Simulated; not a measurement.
# Layer-resolved density of states of Cl-SiSi-Cl chair bilayer

The density of states of Cl-SiSi-Cl chair bilayer, projected onto the atoms of each layer (r²SCAN-D4, 24 × 24 k-points in the plane). Symbols along the top name the layers, the dashed line is the valence edge. The brightest or darkest 1 % of values share one colour.

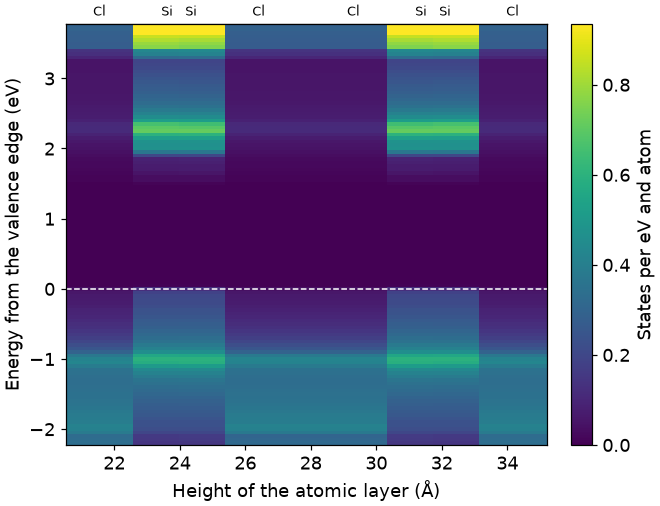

On this mesh of k-points the gap is 1.45 eV, and no layer has states in it. In the top 1 eV of the valence band the Si layers at 23.6, 24.3, 31.4 and 32.1 Å have the most states per atom (0.29 per eV), in the lowest 1 eV of the conduction band the Si layers at 23.6, 24.3, 31.4 and 32.1 Å (0.29). The sheet is a model: the run doesn't tell whether it can be made.

Values given without a source come from calculations.

Measured cost: 64 s on 8 threads of Arm Neoverse V2, shared host (SCF, bands and DOS, r2SCAN-D4, SiCl, 8 atoms, k-mesh 24×24×1, cutoff 500 eV).
